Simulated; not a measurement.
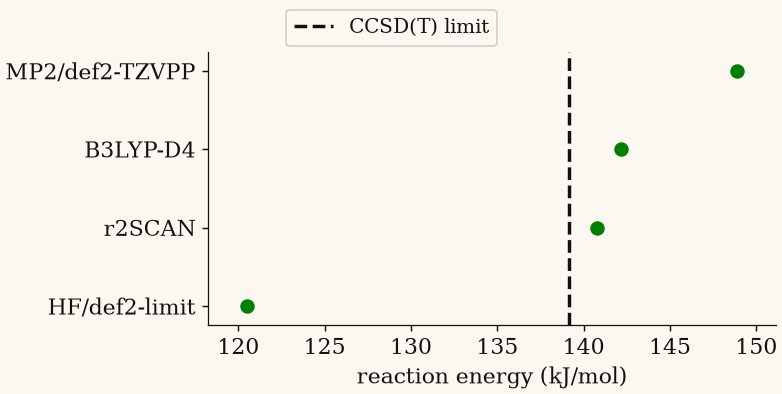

Electronic reaction energy of C₂H₆BrNSi (CN(C)[Si]Br) [singlet] + CH₄ (C) → CH₃BrSi (C[Si]Br) [singlet] + C₂H₇N (CNC) (SMILES in brackets) at several levels (functionals in def2-TZVPP unless a basis is named), isolated molecules at PBE0-D4 triple-zeta geometries, minima by their frequencies, no zero-point or thermal terms. The line is frozen-core CCSD(T) at the basis limit (MP2 extrapolated from triple and quadruple zeta, plus CCSD(T) less MP2 in a smaller set). No dispersion term is added to r2SCAN. The distance of MP2/def2-TZVPP to the limit includes basis error.

> What range do the values span, the line included?

From 120.5 kJ/mol (HF/def2-limit) to 148.9 kJ/mol (MP2/def2-TZVPP).

> Which level comes closest to the line (CCSD(T) limit), and which misses most?

Closest r2SCAN (140.8 kJ/mol), against 139.1 kJ/mol; farthest HF/def2-limit (120.5 kJ/mol).

Known limits of this run: no scalar relativity up to krypton; outer-core shells are correlated without core-valence functions, which makes the correlated values less sure; one conformer of each flexible molecule.
